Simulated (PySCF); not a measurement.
# HO···CN: magnetic exchange

Aim: compute the magnetic exchange of HO···CN.

Computed with PySCF 2.14.0 and routines of our own; the level stands in each step. Atoms count from 0.

### Step 1. The system as given

4 atoms, charge 0, high-spin multiplicity 3; geometry from: GFN2-xTB fragments, placed rigidly.

The system (radical pair): HO···CN. The radical centres are 3.69 Å apart, face to face; the spin sites are atoms 0, 1 (1 unpaired) and atoms 2, 3 (1 unpaired).

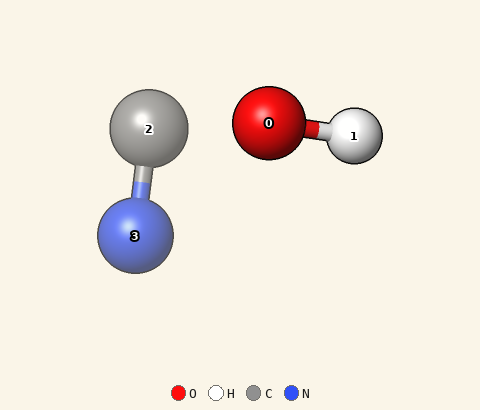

The starting geometry (oxygen red, hydrogen white, carbon grey, nitrogen blue).

### Step 2. Magnetic exchange: CASSCF and SC-NEVPT2/def2-TZVP (2,2)

What the job is given:

```
{"job": {"kind": "cas", "basis": "def2-TZVP", "active": "magnetic", "zfs": true}, "charge": 0, "high_spin_multiplicity": 3, "spin_sites": [[[0, 1], 1], [[2, 3], 1]]}
O      0.240800     0.283900    -1.846000
H     -0.722500     0.283900    -1.846000
C      0.240800     0.283900     1.846000
N      0.240800    -0.851800     1.846000
```

Method: CASSCF and SC-NEVPT2/def2-TZVP spin states, gas phase.

The run is started by

```sh
$ OMP_NUM_THREADS=1 python exch_run.py task.json out
```

The driver reads the jobs from task.json and runs them one after another.

Log:

```text
start orbitals: natural orbitals of the high-spin HF determinant (not converged)
active space: 2 electrons in 2 orbitals, 10 closed; orbitals optimised for multiplicities 3 1
macro   0  E = -167.6219071458  dE =  0.000e+00  |g| = 6.271e-02
macro   1  E = -167.6226863393  dE = -7.792e-04  |g| = 2.683e-02
macro   2  E = -167.6231626208  dE = -4.763e-04  |g| = 2.668e-02
macro   3  E = -167.6238905203  dE = -7.279e-04  |g| = 5.494e-02
macro   4  E = -167.6236870525  step rejected
macro   5  E = -167.6250365583  dE = -1.146e-03  |g| = 9.311e-02
macro   6  E = -167.6180633212  step rejected
macro   7  E = -167.6263134252  dE = -1.277e-03  |g| = 1.405e-01
macro   8  E = -167.6281760905  dE = -1.863e-03  |g| = 1.618e-01
macro   9  E = -167.6328694661  dE = -4.693e-03  |g| = 1.448e-01
macro  10  E = -167.6382696712  dE = -5.400e-03  |g| = 1.211e-01
macro  11  E = -167.6400802217  dE = -1.811e-03  |g| = 9.410e-02
...
macro  69  E = -167.6435506964  dE = -1.009e-06  |g| = 1.674e-03
macro  70  E = -167.6435528820  dE = -2.186e-06  |g| = 2.793e-03
macro  71  E = -167.6435572627  dE = -4.381e-06  |g| = 4.059e-03
macro  72  E = -167.6435639479  dE = -6.685e-06  |g| = 4.742e-03
macro  73  E = -167.6435677036  dE = -3.756e-06  |g| = 2.626e-03
macro  74  E = -167.6435699198  dE = -2.216e-06  |g| = 2.251e-03
macro  75  E = -167.6435703078  dE = -3.880e-07  |g| = 6.822e-04
macro  76  E = -167.6435704565  dE = -1.487e-07  |g| = 4.461e-04
macro  77  E = -167.6435705114  dE = -5.494e-08  |g| = 3.176e-04
macro  78  E = -167.6435705440  dE = -3.257e-08  |g| = 2.169e-04
CASSCF converged, mean energy = -167.6435705440
2S+1 = 3  root 0  E(CAS) = -167.64356903  E(NEVPT2) = -168.15837927  occupations 1.000 1.000
2S+1 = 1  root 0  E(CAS) = -167.64357206  E(NEVPT2) = -168.15838642  occupations 1.015 0.985
2S+1 = 1  root 1  E(CAS) = -167.14617968  E(NEVPT2) = -167.90812173  occupations 2.000 0.000
2S+1 = 1  root 2  E(CAS) = -166.96265251  E(NEVPT2) = -167.88880040  occupations 2.000 0.000
D(spin-spin) = -0.0496 cm-1, E/D = 0.017
D(spin-orbit) = -0.0001 cm-1, D(total) = -0.0496 cm-1, E/D = 0.016
```

It took 10 s on 1 thread of Arm Neoverse N1, shared host; peak memory 0.24 GiB.

The zero-field D of this run is left out: a site is a ²Π radical whose second π component lies outside the active space, so the spin-orbit part is missed.

Key values:

```tsv
quantity	value
J (CASSCF)	0 cm⁻¹
J (NEVPT2)	-1 cm⁻¹
low less high spin (NEVPT2)	0.0 kcal/mol
diradical index y0	0.98
```

Mulliken spin populations of the high-spin state:

```tsv
atom	value (e)
O0	0.99
H1	0.01
C2	0.94
N3	0.06
```

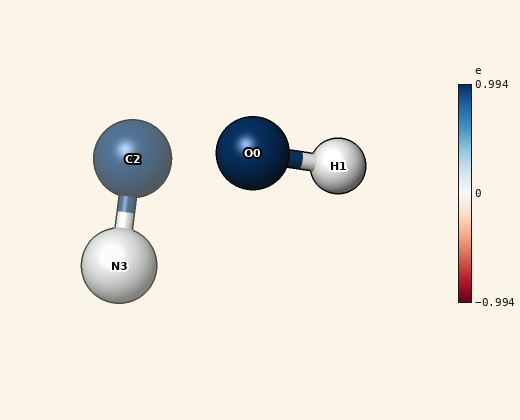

Mulliken spin populations of the high-spin state, as colours on the atoms.

### Step 3. Magnetic exchange: HF/def2-TZVP

What the job is given:

```
{"job": {"kind": "bs", "xc": "HF", "basis": "def2-TZVP", "rks": true}, "charge": 0, "high_spin_multiplicity": 3, "spin_sites": [[[0, 1], 1], [[2, 3], 1]]}
O      0.240800     0.283900    -1.846000
H     -0.722500     0.283900    -1.846000
C      0.240800     0.283900     1.846000
N      0.240800    -0.851800     1.846000
```

Level: HF/def2-TZVP high-spin, broken-symmetry and restricted single points, gas phase.

Log:

```text
high-spin state, multiplicity 3
final grid: 38784 points
cycle   1  E = -167.0814301037  dE =  2.995e-01  |g| = 6.753e-01  |ddm| = 1.073e+00
cycle   2  E = -162.5919988750  dE =  4.489e+00  |g| = 1.894e+00  |ddm| = 1.814e+00
cycle   3  E = -167.2023419758  dE = -4.610e+00  |g| = 4.688e-01  |ddm| = 1.768e+00
cycle   4  E = -167.3078690868  dE = -1.055e-01  |g| = 2.354e-01  |ddm| = 2.530e-01
cycle   5  E = -167.4800750867  dE = -1.722e-01  |g| = 2.396e-01  |ddm| = 4.125e-01
cycle   6  E = -167.5360441653  dE = -5.597e-02  |g| = 2.758e-01  |ddm| = 1.423e-01
cycle   7  E = -167.6162262013  dE = -8.018e-02  |g| = 2.252e-01  |ddm| = 2.900e-01
cycle   8  E = -167.6228714781  dE = -6.645e-03  |g| = 2.106e-01  |ddm| = 7.643e-02
cycle   9  E = -167.6184059948  dE =  4.465e-03  |g| = 2.349e-01  |ddm| = 1.363e-01
cycle  10  E = -167.6179131419  dE =  4.929e-04  |g| = 2.385e-01  |ddm| = 3.052e-02
[... 15 cycles left out ...]
cycle  26  E = -167.6446147588  dE =  5.767e-04  |g| = 9.245e-03  |ddm| = 4.978e-02
cycle  27  E = -167.6439417546  dE =  6.730e-04  |g| = 9.198e-03  |ddm| = 6.678e-02
cycle  28  E = -167.6439245904  dE =  1.716e-05  |g| = 9.416e-03  |ddm| = 2.313e-02
cycle  29  E = -167.6437471903  dE =  1.774e-04  |g| = 9.780e-03  |ddm| = 1.882e-02
cycle  30  E = -167.6437401475  dE =  7.043e-06  |g| = 9.551e-03  |ddm| = 1.689e-02
cycle  31  E = -167.6436565734  dE =  8.357e-05  |g| = 7.620e-03  |ddm| = 2.695e-02
cycle  32  E = -167.6429937002  dE =  6.629e-04  |g| = 5.149e-03  |ddm| = 8.308e-02
cycle  33  E = -167.6427367671  dE =  2.569e-04  |g| = 5.207e-03  |ddm| = 5.329e-02
cycle  34  E = -167.6427165405  dE =  2.023e-05  |g| = 3.813e-03  |ddm| = 5.823e-03
cycle  35  E = -167.6426563206  dE =  6.022e-05  |g| = 3.768e-03  |ddm| = 2.699e-02
SCF not converged, last energy = -167.6426563206
restart with level shift 0.3
final grid: 38784 points
cycle   1  E = -167.6426725295  dE = -1.621e-05  |g| = 2.763e-03  |ddm| = 2.486e-03
cycle   2  E = -167.6426854203  dE = -1.289e-05  |g| = 2.508e-03  |ddm| = 2.143e-03
cycle   3  E = -167.6426996525  dE = -1.423e-05  |g| = 2.333e-03  |ddm| = 2.466e-03
cycle   4  E = -167.6427282481  dE = -2.860e-05  |g| = 2.094e-03  |ddm| = 5.307e-03
cycle   5  E = -167.6427507860  dE = -2.254e-05  |g| = 2.015e-03  |ddm| = 4.378e-03
cycle   6  E = -167.6427728535  dE = -2.207e-05  |g| = 1.998e-03  |ddm| = 4.322e-03
cycle   7  E = -167.6427799591  dE = -7.106e-06  |g| = 2.048e-03  |ddm| = 1.421e-03
cycle   8  E = -167.6427834514  dE = -3.492e-06  |g| = 2.087e-03  |ddm| = 6.893e-04
cycle   9  E = -167.6427837130  dE = -2.616e-07  |g| = 2.124e-03  |ddm| = 1.383e-04
cycle  10  E = -167.6427777104  dE =  6.003e-06  |g| = 2.161e-03  |ddm| = 1.133e-03
...
cycle  60  E = -167.6425046310  dE = -2.367e-06  |g| = 9.191e-04  |ddm| = 9.429e-04
cycle  61  E = -167.6425092722  dE = -4.641e-06  |g| = 9.067e-04  |ddm| = 1.892e-03
cycle  62  E = -167.6425056838  dE =  3.588e-06  |g| = 1.022e-03  |ddm| = 1.658e-03
cycle  63  E = -167.6425042980  dE =  1.386e-06  |g| = 9.976e-04  |ddm| = 6.238e-04
cycle  64  E = -167.6424962092  dE =  8.089e-06  |g| = 1.180e-03  |ddm| = 3.180e-03
cycle  65  E = -167.6424970422  dE = -8.330e-07  |g| = 9.728e-04  |ddm| = 4.943e-04
cycle  66  E = -167.6424937203  dE =  3.322e-06  |g| = 1.036e-03  |ddm| = 1.311e-03
cycle  67  E = -167.6424924666  dE =  1.254e-06  |g| = 9.963e-04  |ddm| = 6.841e-04
cycle  68  E = -167.6424910984  dE =  1.368e-06  |g| = 9.924e-04  |ddm| = 6.086e-04
cycle  69  E = -167.6424911218  dE = -2.333e-08  |g| = 9.670e-04  |ddm| = 9.279e-04
cycle  70  E = -167.6424943259  dE = -3.204e-06  |g| = 9.227e-04  |ddm| = 1.698e-03
SCF not converged, last energy = -167.6424943259

broken-symmetry state, M_S = 0, start: spins of the second site flipped
final grid: 38784 points
cycle   1  E = -167.6359374845  dE = -1.403e-02  |g| = 5.467e-02  |ddm| = 8.941e-02
cycle   2  E = -167.6394955026  dE = -3.558e-03  |g| = 3.068e-02  |ddm| = 4.796e-02
cycle   3  E = -167.6417010578  dE = -2.206e-03  |g| = 1.460e-02  |ddm| = 5.267e-02
cycle   4  E = -167.6423355695  dE = -6.345e-04  |g| = 8.166e-03  |ddm| = 3.177e-02
cycle   5  E = -167.6424867493  dE = -1.512e-04  |g| = 4.381e-03  |ddm| = 1.420e-02
cycle   6  E = -167.6425480326  dE = -6.128e-05  |g| = 2.678e-03  |ddm| = 9.161e-03
cycle   7  E = -167.6425776743  dE = -2.964e-05  |g| = 2.017e-03  |ddm| = 6.045e-03
cycle   8  E = -167.6426006254  dE = -2.295e-05  |g| = 1.691e-03  |ddm| = 5.463e-03
cycle   9  E = -167.6426156410  dE = -1.502e-05  |g| = 1.688e-03  |ddm| = 3.670e-03
cycle  10  E = -167.6426180552  dE = -2.414e-06  |g| = 1.696e-03  |ddm| = 5.772e-04
[... 15 cycles left out ...]
cycle  26  E = -167.6425135835  dE =  8.175e-05  |g| = 2.169e-03  |ddm| = 2.582e-02
cycle  27  E = -167.6424825466  dE =  3.104e-05  |g| = 1.787e-03  |ddm| = 1.157e-02
cycle  28  E = -167.6424514446  dE =  3.110e-05  |g| = 1.679e-03  |ddm| = 1.203e-02
cycle  29  E = -167.6422683608  dE =  1.831e-04  |g| = 2.992e-03  |ddm| = 6.812e-02
cycle  30  E = -167.6424167494  dE = -1.484e-04  |g| = 1.966e-03  |ddm| = 5.466e-02
cycle  31  E = -167.6425231396  dE = -1.064e-04  |g| = 2.817e-03  |ddm| = 4.200e-02
cycle  32  E = -167.6425002717  dE =  2.287e-05  |g| = 2.560e-03  |ddm| = 8.824e-03
cycle  33  E = -167.6424833044  dE =  1.697e-05  |g| = 2.388e-03  |ddm| = 7.987e-03
cycle  34  E = -167.6424559875  dE =  2.732e-05  |g| = 2.243e-03  |ddm| = 1.112e-02
cycle  35  E = -167.6424613793  dE = -5.392e-06  |g| = 2.316e-03  |ddm| = 3.404e-03
SCF not converged, last energy = -167.6424613793
restart with level shift 0.3
final grid: 38784 points
cycle   1  E = -167.6340929249  dE = -1.219e-02  |g| = 6.331e-02  |ddm| = 6.881e-02
cycle   2  E = -167.6379149613  dE = -3.822e-03  |g| = 3.827e-02  |ddm| = 4.231e-02
cycle   3  E = -167.6405412740  dE = -2.626e-03  |g| = 2.165e-02  |ddm| = 4.580e-02
cycle   4  E = -167.6419189245  dE = -1.378e-03  |g| = 1.094e-02  |ddm| = 4.171e-02
cycle   5  E = -167.6422887851  dE = -3.699e-04  |g| = 6.738e-03  |ddm| = 2.069e-02
cycle   6  E = -167.6424382692  dE = -1.495e-04  |g| = 4.079e-03  |ddm| = 1.378e-02
cycle   7  E = -167.6424988119  dE = -6.054e-05  |g| = 2.645e-03  |ddm| = 8.640e-03
cycle   8  E = -167.6425242199  dE = -2.541e-05  |g| = 1.872e-03  |ddm| = 5.283e-03
cycle   9  E = -167.6425405375  dE = -1.632e-05  |g| = 1.437e-03  |ddm| = 4.402e-03
cycle  10  E = -167.6425493600  dE = -8.822e-06  |g| = 1.320e-03  |ddm| = 2.615e-03
...
cycle  60  E = -167.6424090092  dE =  1.221e-05  |g| = 1.306e-03  |ddm| = 5.167e-03
cycle  61  E = -167.6424045509  dE =  4.458e-06  |g| = 1.112e-03  |ddm| = 1.993e-03
cycle  62  E = -167.6424155196  dE = -1.097e-05  |g| = 8.993e-04  |ddm| = 4.652e-03
cycle  63  E = -167.6424165184  dE = -9.988e-07  |g| = 8.976e-04  |ddm| = 5.609e-04
cycle  64  E = -167.6424155987  dE =  9.198e-07  |g| = 9.449e-04  |ddm| = 7.073e-04
cycle  65  E = -167.6424141813  dE =  1.417e-06  |g| = 9.658e-04  |ddm| = 9.225e-04
cycle  66  E = -167.6424165807  dE = -2.399e-06  |g| = 8.964e-04  |ddm| = 1.040e-03
cycle  67  E = -167.6424187397  dE = -2.159e-06  |g| = 8.952e-04  |ddm| = 1.027e-03
cycle  68  E = -167.6424221152  dE = -3.375e-06  |g| = 8.811e-04  |ddm| = 1.438e-03
cycle  69  E = -167.6424203177  dE =  1.797e-06  |g| = 9.515e-04  |ddm| = 8.076e-04
cycle  70  E = -167.6424184771  dE =  1.841e-06  |g| = 9.708e-04  |ddm| = 8.557e-04
SCF not converged, last energy = -167.6424184771

<S^2> high spin = 2.1061, broken symmetry = 1.1055
E(HS) - E(BS) = -16.65 cm-1
J_noodleman = 16.65 cm-1
J_unprojected = 8.32 cm-1
J_yamaguchi = 16.64 cm-1

restricted closed-shell singlet
final grid: 38784 points
cycle   1  E = -162.4690989048  dE =  4.527e+00  |g| = 2.658e+00  |ddm| = 2.632e+00
cycle   2  E = -132.9141509736  dE =  2.955e+01  |g| = 7.337e+00  |ddm| = 9.526e+00
cycle   3  E = -161.7681539475  dE = -2.885e+01  |g| = 3.766e+00  |ddm| = 8.657e+00
cycle   4  E = -165.8549329517  dE = -4.087e+00  |g| = 2.306e+00  |ddm| = 2.650e+00
cycle   5  E = -166.7018314858  dE = -8.469e-01  |g| = 1.415e+00  |ddm| = 1.094e+00
cycle   6  E = -167.0065952767  dE = -3.048e-01  |g| = 8.369e-01  |ddm| = 5.987e-01
cycle   7  E = -167.1270263019  dE = -1.204e-01  |g| = 4.908e-01  |ddm| = 3.947e-01
cycle   8  E = -166.9215163413  dE =  2.055e-01  |g| = 1.271e+00  |ddm| = 1.379e+00
cycle   9  E = -166.9946488153  dE = -7.313e-02  |g| = 1.156e+00  |ddm| = 1.262e-01
cycle  10  E = -167.0394855098  dE = -4.484e-02  |g| = 1.081e+00  |ddm| = 8.456e-02
[... 15 cycles left out ...]
cycle  26  E = -167.3992398672  dE = -2.474e-03  |g| = 4.104e-02  |ddm| = 2.089e-01
cycle  27  E = -167.3969347135  dE =  2.305e-03  |g| = 4.943e-02  |ddm| = 1.664e-01
cycle  28  E = -167.3968206976  dE =  1.140e-04  |g| = 4.458e-02  |ddm| = 2.273e-02
cycle  29  E = -167.3915490342  dE =  5.272e-03  |g| = 1.006e-01  |ddm| = 2.237e-01
cycle  30  E = -167.3872379223  dE =  4.311e-03  |g| = 1.439e-01  |ddm| = 6.680e-02
cycle  31  E = -167.3837445481  dE =  3.493e-03  |g| = 1.706e-01  |ddm| = 6.362e-02
cycle  32  E = -167.3843795108  dE = -6.350e-04  |g| = 1.662e-01  |ddm| = 1.200e-02
cycle  33  E = -167.3862984776  dE = -1.919e-03  |g| = 1.510e-01  |ddm| = 2.542e-02
cycle  34  E = -167.3910173662  dE = -4.719e-03  |g| = 1.037e-01  |ddm| = 6.190e-02
cycle  35  E = -167.3959164948  dE = -4.899e-03  |g| = 1.908e-02  |ddm| = 1.412e-01
SCF not converged, last energy = -167.3959164948
restart with level shift 0.3
final grid: 38784 points
cycle   1  E = -166.7229332960  dE =  2.734e-01  |g| = 1.607e+00  |ddm| = 1.563e+00
cycle   2  E = -166.3701834551  dE =  3.527e-01  |g| = 2.116e+00  |ddm| = 1.854e+00
cycle   3  E = -166.9272302168  dE = -5.570e-01  |g| = 1.038e+00  |ddm| = 4.889e-01
cycle   4  E = -167.1125349862  dE = -1.853e-01  |g| = 5.166e-01  |ddm| = 3.638e-01
cycle   5  E = -167.1755610287  dE = -6.303e-02  |g| = 1.944e-01  |ddm| = 3.297e-01
cycle   6  E = -167.1993158132  dE = -2.375e-02  |g| = 1.142e-01  |ddm| = 2.358e-01
cycle   7  E = -167.2426575014  dE = -4.334e-02  |g| = 1.645e-01  |ddm| = 2.662e-01
cycle   8  E = -167.2973634092  dE = -5.471e-02  |g| = 3.652e-01  |ddm| = 3.879e-01
cycle   9  E = -167.2523789815  dE =  4.498e-02  |g| = 7.225e-01  |ddm| = 3.505e-01
cycle  10  E = -167.1545226357  dE =  9.786e-02  |g| = 9.777e-01  |ddm| = 2.710e-01
...
cycle  60  E = -167.3884621243  dE = -1.340e-06  |g| = 1.494e-03  |ddm| = 1.774e-03
cycle  61  E = -167.3884722026  dE = -1.008e-05  |g| = 1.547e-03  |ddm| = 5.202e-03
cycle  62  E = -167.3884851472  dE = -1.294e-05  |g| = 1.494e-03  |ddm| = 6.805e-03
cycle  63  E = -167.3885025701  dE = -1.742e-05  |g| = 1.672e-03  |ddm| = 9.164e-03
cycle  64  E = -167.3885185203  dE = -1.595e-05  |g| = 1.709e-03  |ddm| = 8.271e-03
cycle  65  E = -167.3885256491  dE = -7.129e-06  |g| = 1.563e-03  |ddm| = 3.601e-03
cycle  66  E = -167.3885288519  dE = -3.203e-06  |g| = 1.536e-03  |ddm| = 1.730e-03
cycle  67  E = -167.3885314077  dE = -2.556e-06  |g| = 1.501e-03  |ddm| = 1.346e-03
cycle  68  E = -167.3885181164  dE =  1.329e-05  |g| = 1.861e-03  |ddm| = 7.214e-03
cycle  69  E = -167.3885210800  dE = -2.964e-06  |g| = 1.449e-03  |ddm| = 1.587e-03
cycle  70  E = -167.3885228344  dE = -1.754e-06  |g| = 1.442e-03  |ddm| = 9.706e-04
SCF not converged, last energy = -167.3885228344
```

Wall time 9.5 s (1 thread of Arm Neoverse N1, shared host); peak memory 0.24 GiB.

Diagnosis: the SCF of the high-spin and the broken-symmetry state did not converge, so J is no result here.

(Part 1 of 3 ends here.)
